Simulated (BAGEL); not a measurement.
# HF/3-21G (density fitting with qzvpp-jkfit) run of C2H7BO (BMe2(OH))

What is the vertical ionisation energy of C2H7BO (BMe2(OH)) at HF/3-21G (density fitting with qzvpp-jkfit)? 

Program for the calculation: BAGEL 1.2.2.

## Step 1: The system as given

C2H7BO: 11 atoms, total charge 0, spin state singlet. SMILES: `CB(C)O`. Geometry: relaxed at GFN2-xTB.

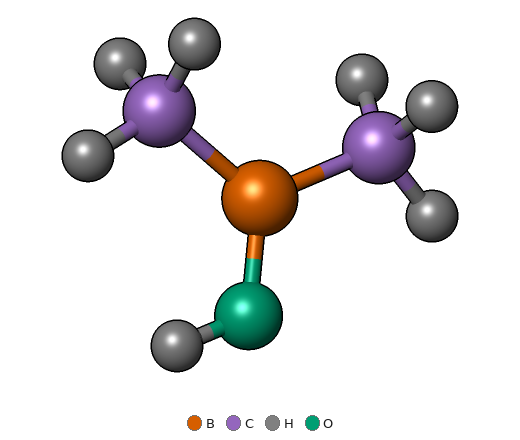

Viewed from a chosen angle; boron orange, carbon purple, hydrogen grey, oxygen teal.

## Step 2: A single-point energy at HF/3-21G (density fitting with qzvpp-jkfit)

Contents of job.json:

```json
{ "bagel": [

{
  "title": "molecule",
  "basis": "3-21g",
  "df_basis": "qzvpp-jkfit",
  "angstrom": true,
  "geometry": [
    { "atom": "B", "xyz": [   -0.125440,   -0.387460,    0.039630 ] },
    { "atom": "C", "xyz": [    1.456280,   -0.334730,   -0.104150 ] },
    { "atom": "H", "xyz": [    1.765010,    0.288850,   -0.939650 ] },
    { "atom": "H", "xyz": [    1.888220,   -1.321710,   -0.239900 ] },
    { "atom": "H", "xyz": [    1.904240,    0.099080,    0.787380 ] },
    { "atom": "C", "xyz": [   -0.984830,    0.957000,    0.013150 ] },
    { "atom": "H", "xyz": [   -2.034220,    0.803290,    0.260980 ] },
    { "atom": "H", "xyz": [   -0.949490,    1.411380,   -0.975170 ] },
    { "atom": "H", "xyz": [   -0.588610,    1.698030,    0.702780 ] },
    { "atom": "O", "xyz": [   -0.688980,   -1.594020,    0.180280 ] },
    { "atom": "H", "xyz": [   -1.642190,   -1.619720,    0.274670 ] }
  ]
},
{ "title": "hf", "charge": 0 },
{ "title": "print", "file": "orbitals.molden", "orbitals": true }

]}
```

The run is started by

```sh
BAGEL_NUM_THREADS=1 BAGEL job.json > job.out
```

Output:

```text
* using 1 threads per process

  ===============================================================
  ===============================================================

  *** Geometry ***

  { "atom" : "B", "xyz" : [     -0.237047,     -0.732193,      0.074890 ] },
  { "atom" : "C", "xyz" : [      2.751970,     -0.632548,     -0.196815 ] },
  { "atom" : "H", "xyz" : [      3.335386,      0.545847,     -1.775681 ] },
  { "atom" : "H", "xyz" : [      3.568219,     -2.497670,     -0.453345 ] },
  { "atom" : "H", "xyz" : [      3.598492,      0.187234,      1.487933 ] },
  { "atom" : "C", "xyz" : [     -1.861059,      1.808468,      0.024850 ] },
  { "atom" : "H", "xyz" : [     -3.844119,      1.517998,      0.493181 ] },
  { "atom" : "H", "xyz" : [     -1.794276,      2.667122,     -1.842804 ] },
  { "atom" : "H", "xyz" : [     -1.112312,      3.208812,      1.328062 ] },
  { "atom" : "O", "xyz" : [     -1.301984,     -3.012261,      0.340680 ] },
  { "atom" : "H", "xyz" : [     -3.103289,     -3.060827,      0.519051 ] },

  Number of auxiliary basis functions:      428

  Since a DF basis is specified, we compute 2- and 3-index integrals:
    o Being stored without compression. Storage requirement is 0.009 GB

  Number of basis functions:       50
  Number of electrons      :       32

    * METHOD: MOLECULE                             0.36

  *** RHF ***

  === Nuclear Repulsion ===
   113.4787862883

      * DIIS with orbital gradients will be used.

  === RHF iteration (3-21g) ===
      0       -178.30733999          0.02719572           0.05
      1       -178.41919200          0.01276093           0.05
      2       -178.44417079          0.00217229           0.05
      3       -178.44524312          0.00061124           0.05
      4       -178.44532651          0.00007674           0.05
      5       -178.44532950          0.00001305           0.06
      6       -178.44532958          0.00000427           0.05
      7       -178.44532959          0.00000121           0.05
      8       -178.44532959          0.00000030           0.05
      9       -178.44532959          0.00000009           0.05
     10       -178.44532959          0.00000004           0.05
     11       -178.44532959          0.00000001           0.05
    * SCF iteration converged.

    * Permanent dipole moment:
           (    0.645420,    -0.296061,    -0.041740) a.u.

    * METHOD: HF                                   0.85

    * METHOD: PRINT                                0.01

  ===============================================================
```

Wall time 1.8 s (1 thread of Intel Xeon at 2.50GHz (Skylake/Cascade Lake), shared host).

## Step 3: The doublet cation at the same level

Contents of calc.json:

```json
{ "bagel" : [

{
  "title" : "molecule",
  "basis" : "3-21g",
  "df_basis" : "qzvpp-jkfit",
  "angstrom" : true,
  "geometry" : [
    { "atom" : "B", "xyz" : [      -0.125440,      -0.387460,       0.039630 ] },
    { "atom" : "C", "xyz" : [       1.456280,      -0.334730,      -0.104150 ] },
    { "atom" : "H", "xyz" : [       1.765010,       0.288850,      -0.939650 ] },
    { "atom" : "H", "xyz" : [       1.888220,      -1.321710,      -0.239900 ] },
    { "atom" : "H", "xyz" : [       1.904240,       0.099080,       0.787380 ] },
    { "atom" : "C", "xyz" : [      -0.984830,       0.957000,       0.013150 ] },
    { "atom" : "H", "xyz" : [      -2.034220,       0.803290,       0.260980 ] },
    { "atom" : "H", "xyz" : [      -0.949490,       1.411380,      -0.975170 ] },
    { "atom" : "H", "xyz" : [      -0.588610,       1.698030,       0.702780 ] },
    { "atom" : "O", "xyz" : [      -0.688980,      -1.594020,       0.180280 ] },
    { "atom" : "H", "xyz" : [      -1.642190,      -1.619720,       0.274670 ] }
  ]
},

{
  "title" : "uhf",
  "charge" : 1,
  "nopen" : 1
},

{
  "title" : "print",
  "file" : "orbitals.molden",
  "orbitals" : true
}

]}
```

The run is started by

```sh
BAGEL_NUM_THREADS=1 BAGEL calc.json > calc.out
```

Output:

```text
* using 1 threads per process

  ===============================================================
  ===============================================================

  *** Geometry ***

  { "atom" : "B", "xyz" : [     -0.237047,     -0.732193,      0.074890 ] },
  { "atom" : "C", "xyz" : [      2.751970,     -0.632548,     -0.196815 ] },
  { "atom" : "H", "xyz" : [      3.335386,      0.545847,     -1.775681 ] },
  { "atom" : "H", "xyz" : [      3.568219,     -2.497670,     -0.453345 ] },
  { "atom" : "H", "xyz" : [      3.598492,      0.187234,      1.487933 ] },
  { "atom" : "C", "xyz" : [     -1.861059,      1.808468,      0.024850 ] },
  { "atom" : "H", "xyz" : [     -3.844119,      1.517998,      0.493181 ] },
  { "atom" : "H", "xyz" : [     -1.794276,      2.667122,     -1.842804 ] },
  { "atom" : "H", "xyz" : [     -1.112312,      3.208812,      1.328062 ] },
  { "atom" : "O", "xyz" : [     -1.301984,     -3.012261,      0.340680 ] },
  { "atom" : "H", "xyz" : [     -3.103289,     -3.060827,      0.519051 ] },

  Number of auxiliary basis functions:      428

  Since a DF basis is specified, we compute 2- and 3-index integrals:
    o Being stored without compression. Storage requirement is 0.009 GB

  Number of basis functions:       50
  Number of electrons      :       32

    * METHOD: MOLECULE                             0.37

  *** Open-shell HF ***

  === Nuclear Repulsion ===
   113.4787862883

      * DIIS with orbital gradients will be used.

  === UHF iteration (3-21g) ===
      0       -177.94604280          0.04654677           0.10
      1       -178.03051450          0.03062963           0.10
      2       -178.04973254          0.02153015           0.10
      3       -178.06659793          0.00107484           0.09
      4       -178.06686825          0.00038634           0.10
      5       -178.06692000          0.00022972           0.09
      6       -178.06695715          0.00015743           0.09
      7       -178.06697503          0.00010892           0.10
      8       -178.06698774          0.00007592           0.09
      9       -178.06699387          0.00003743           0.09
     10       -178.06699594          0.00002023           0.09
     11       -178.06699661          0.00000859           0.08
     12       -178.06699673          0.00000364           0.10
     13       -178.06699675          0.00000186           0.10
     14       -178.06699675          0.00000102           0.09
     15       -178.06699675          0.00000070           0.08
     16       -178.06699675          0.00000037           0.09
     17       -178.06699675          0.00000026           0.09
     18       -178.06699675          0.00000015           0.09
     19       -178.06699675          0.00000010           0.09
     20       -178.06699675          0.00000007           0.09
     21       -178.06699675          0.00000003           0.11
     22       -178.06699675          0.00000002           0.08
     23       -178.06699675          0.00000001           0.09
    * SCF iteration converged.

    * S^2 (UHF) is 0.7685

    * Permanent dipole moment:
           (    0.299218,    -0.755327,     0.023220) a.u.

    * METHOD: UHF                                  2.43

    * METHOD: PRINT                                0.01

  ===============================================================
```

Run time: 3.3 s. Hardware: 1 thread of Intel Xeon at 2.50GHz (Skylake/Cascade Lake), shared host.

## Step 4: Outcome

At HF/3-21G (density fitting with qzvpp-jkfit):

```
                                          quantity          value
                      singlet C2H7BO: total energy  -178.44533 Eh
                     singlet C2H7BO: dipole moment         1.81 D
                       singlet C2H7BO: HOMO energy      -11.53 eV
                       singlet C2H7BO: LUMO energy        5.15 eV
                     singlet C2H7BO: HOMO–LUMO gap       16.68 eV
                      doublet cation: total energy  -178.06700 Eh
                              doublet cation: ⟨S²⟩          0.768
vertical ionisation energy (to the doublet cation)      10.295 eV
```

**Reading.** The vertical ionisation energy comes to 10.29 eV (993 kJ/mol). The negative HOMO energy of the first species, 11.53 eV, lies 1.23 eV above that difference.
